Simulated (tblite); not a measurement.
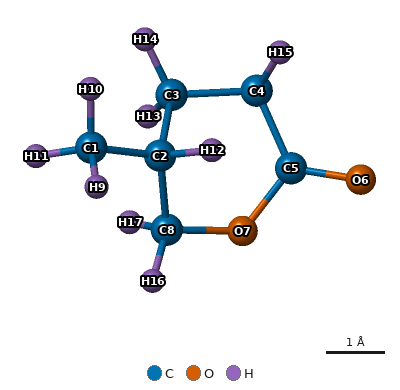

Starting structure of C₆H₉O₂ (multiplicity 2). A ball-and-stick model, seen at a tilt.

Theory: GFN2-xTB geometry optimisation, gas phase (tblite).

```xyz
17

C    -1.8728   -0.5252    0.2262
C    -0.4334   -0.2408    0.1261
C    -0.0582    1.1990   -0.1712
C     1.3086    1.3900    0.4257
C     2.1003    0.1359    0.2945
O     3.1131   -0.1170    0.9821
O     1.6939   -0.7796   -0.6713
C     0.3146   -1.0248   -0.9200
H    -2.0103   -1.5454    0.6833
H    -2.3331    0.1695    0.9721
H    -2.4444   -0.4259   -0.7195
H     0.0380   -0.4547    1.1258
H     0.0854    1.3040   -1.2623
H    -0.8165    1.9239    0.1859
H     1.1432    1.6063    1.5247
H     0.0567   -2.1004   -0.9342
H     0.1080   -0.5027   -1.8778
```

> Predict the outcome.

The energy falls by 1.446 eV in 67 geometry steps. The largest move after the best rigid fit is that of H15, 1.35 Å. By element the largest moves are H 1.35 Å, O 0.76 Å, C 0.44 Å. Some distances before and after: C4–C5 1.489 → 1.431 Å, C4–H15 1.132 → 1.078 Å, C1–C2 1.471 → 1.523 Å, C1–H9 1.126 → 1.087 Å. Bond angles that change, for instance: C3–C4–H15 106.1° → 119.9°, C3–C4–C5 110.0° → 123.6°, O7–C8–H16 113.3° → 105.2°.

History of the run:

```csv
step,"E − E(0), eV"
0,0.0000
1,-0.3496
2,-0.5234
3,-0.6319
4,-0.7204
5,-0.7614
6,-0.8016
7,-0.8387
8,-0.8760
9,-0.9099
10,-0.9440
13,-1.0503
16,-1.1282
19,-1.1949
22,-1.3071
25,-1.3656
28,-1.4064
31,-1.4201
34,-1.4268
37,-1.4322
40,-1.4346
43,-1.4371
46,-1.4390
49,-1.4404
52,-1.4421
55,-1.4439
58,-1.4452
61,-1.4458
64,-1.4461
67,-1.4461
```

Final geometry:

```xyz
17

C    -2.0166   -0.5130   -0.0703
C    -0.5540   -0.3348    0.3148
C    -0.1251    1.1338    0.2588
C     1.3425    1.2580    0.3077
C     2.2358    0.1492    0.1651
O     3.4320    0.2297    0.3873
O     1.7230   -1.0521   -0.2087
C     0.3715   -1.1089   -0.6223
H    -2.3099   -1.5561    0.0130
H    -2.6522    0.0761    0.5865
H    -2.1851   -0.1903   -1.0954
H    -0.3977   -0.7097    1.3319
H    -0.4919    1.5837   -0.6764
H    -0.5816    1.7147    1.0677
H     1.7944    2.2143    0.5140
H     0.1228   -2.1724   -0.6408
H     0.2851   -0.7101   -1.6428
```

The end point in the same view:

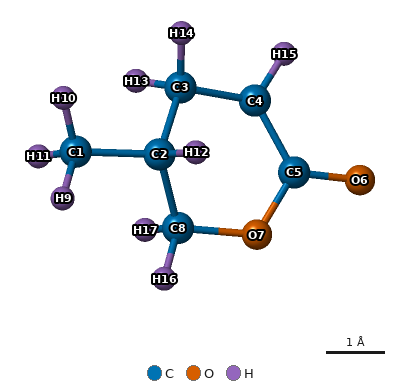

The GFN2-xTB geometry optimisation behind this (17 atoms in its input) took 0.4 s on one thread of Arm Neoverse V1, with a peak memory of 0.18 GiB. The host was shared, so the time is rough.
